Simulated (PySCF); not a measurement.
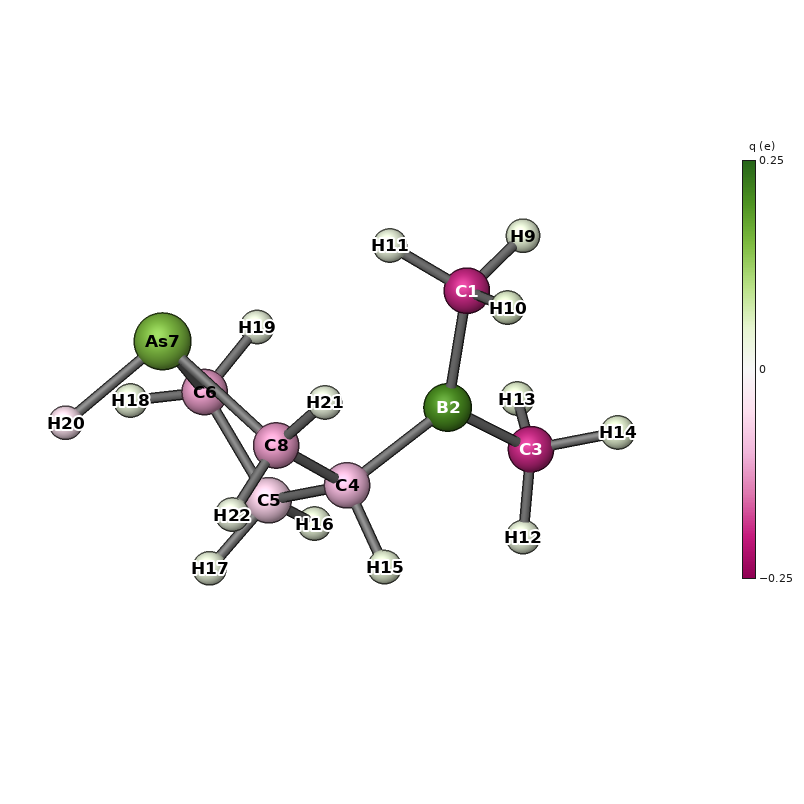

Atoms are coloured by their Hirshfeld charges. The computed structure is the end point of a PBE0-D3(BJ)/def2-SVP optimisation. No frequency run is at hand to confirm it as a minimum. Level of theory: PBE0/pcSseg-1, gas phase (PySCF 2.14.0).

Give the Hirshfeld charges atom by atom.

| atom | value (e) |
| --- | --- |
| C1 | −0.19 |
| B2 | 0.20 |
| C3 | −0.19 |
| C4 | −0.10 |
| C5 | −0.07 |
| C6 | −0.12 |
| As7 | 0.15 |
| C8 | −0.12 |
| H9 | 0.04 |
| H10 | 0.05 |
| H11 | 0.03 |
| H12 | 0.03 |
| H13 | 0.05 |
| H14 | 0.04 |
| H15 | 0.04 |
| H16 | 0.04 |
| H17 | 0.03 |
| H18 | 0.04 |
| H19 | 0.03 |
| H20 | −0.04 |
| H21 | 0.03 |
| H22 | 0.03 |

Timing: the PBE0/pcSseg-1 NMR shielding run behind this (22 atoms in its input) took 2.9 min of wall time on one thread of Intel Xeon at 2.5 GHz, with a peak memory of 1.1 GiB. The host was shared with other jobs.
